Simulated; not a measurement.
# CH3NaSeSi: what the fields show

The calculation's input:

```
crystal:
  periodic: [false, false, false]
  atoms:
    - {symbol: C, position_ang: [-2.073141, -2.159443, 0.053733]}
    - {symbol: Na, position_ang: [-2.067725, -2.807736, -2.459883]}
    - {symbol: Se, position_ang: [0.624028, -2.128162, -2.086320]}
    - {symbol: Si, position_ang: [-0.373506, -2.478838, -0.190126]}
    - {symbol: H, position_ang: [-2.567768, -1.312476, -0.444799]}
    - {symbol: H, position_ang: [-2.577960, -2.486192, 0.969641]}
    - {symbol: H, position_ang: [0.307935, -3.292189, 0.861953]}
basis:
  gaussian:
    orbitals: def2-TZVPD
total_charge: 0
hamiltonian:
  xc: pbe0
output: {forces: true, orbitals: {seedname: orbitals}}
```

Run with:

```sh
dft run input.yaml --threads 1 --pin off --max-ram 2610MiB --events-out events.jsonl --progress --plain --runs-dir runs
```

Geometry: PBE0-D3(BJ)/def2-SVP.

Computed with an electronic-structure code, isolated molecule in a Gaussian basis; Kohn-Sham density functional theory, functional PBE0.

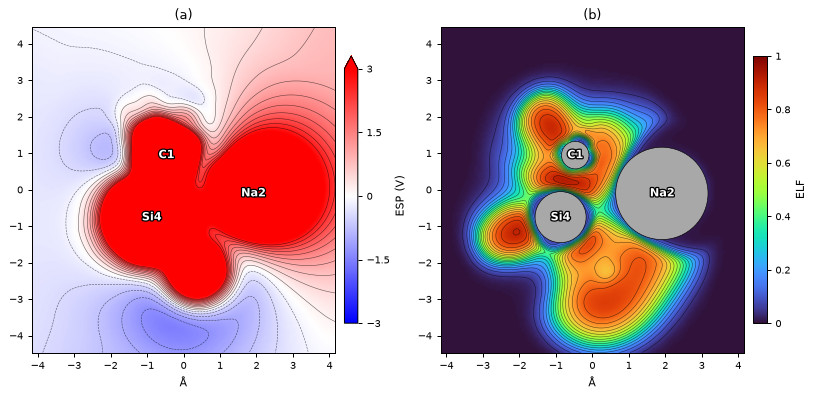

Figure 1. (a) molecular electrostatic potential; (b) ELF on the plane of atoms C1, Na2 and Si4. Grey discs cover the atomic cores in the ELF map.

Q: Describe what can be read from this map.

A: Atoms in the plane: C, Na and Si. C–Si (1.75 Å): the ELF peaks at about 0.90 between the atoms; localised, covalent bonding. C–Na (2.60 Å): the ELF peaks at about 0.80 in the valence shell of C, 0.7 Å from its nucleus, and is about 0.30 at the midpoint. Na–Si (2.85 Å): the ELF is about 0.25 at the midpoint. In this plane, outside the dense part of the molecule, the potential is most negative (−1.5 V) near Se3, which lies off the plane.

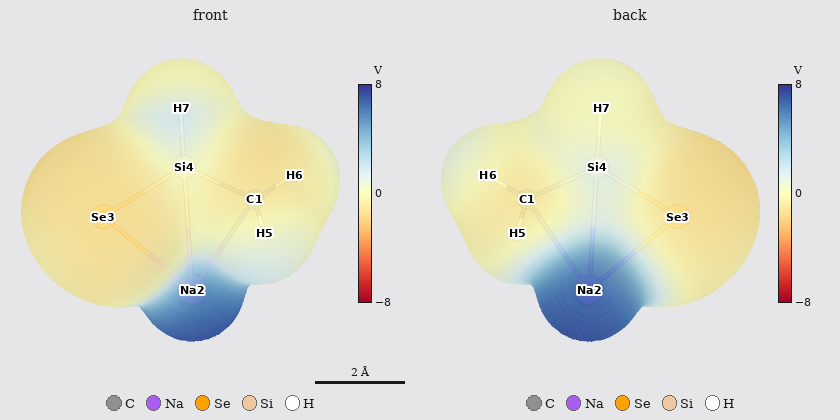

Figure 2. The molecular electrostatic potential painted on the density surface at 0.004 e/bohr³, seen from the front and from behind; the colour scale runs from red (negative) to blue (positive).

Q: Describe the electrostatic potential map.

A: The most negative region (about −1.5 V, or −35 kcal/mol for a unit charge) lies over Se3, the most positive (about +7.1 V, or +164 kcal/mol for a unit charge) over Na2.

Q: How polar is the molecule by this calculation?

A: Its dipole moment is 6.26 D.

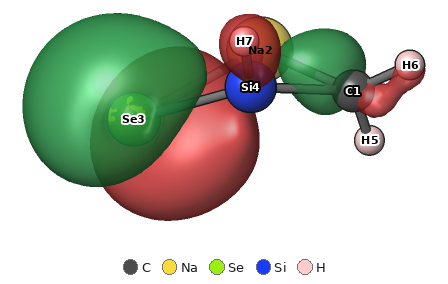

Figure 3. The HOMO−1 at ±0.1 Å⁻³ᐟ² (green and red are the two phases), seen from one side.

Q: Where does this orbital lie, and at what energy?

A: By Hirshfeld shares it lies mainly on Se3 (about 75 %); largely a lone pair of Se3. Its energy is −6.19 eV.

The run behind this (7 atoms in its input) took 36 s (wall time) on one thread of AMD EPYC (Zen 3). The host was shared with other jobs. The program was a development build.
